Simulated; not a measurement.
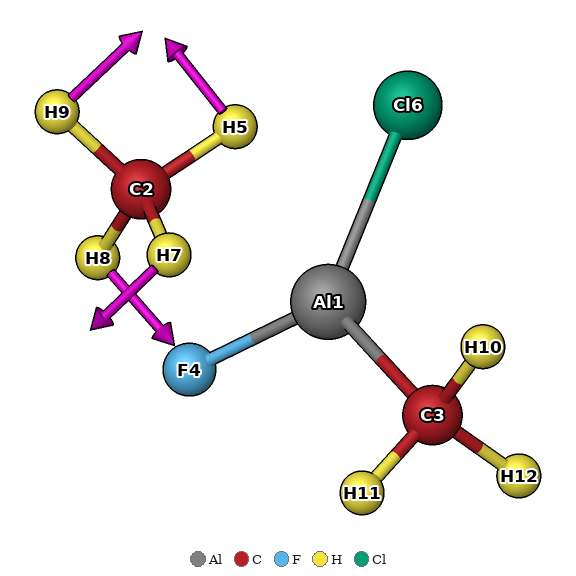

The arrows show one normal mode. Harmonic vibrations computed with RKS PBE0-D4/def2-TZVP at a stationary point of the same level.

Question: Describe the motion.

Answer: Mostly H–C–H bending.

Question: Estimate its harmonic wavenumber.

Answer: 1552 cm⁻¹; it is mode 22 of 30 counted from the lowest.

Cost: a run of the PBE0-D4/def2-TZVP vibrational analysis behind this (12 atoms in its input) took 87 s of wall time on 8 threads of Arm Neoverse V2. The host was shared with other jobs. The program was a development build.
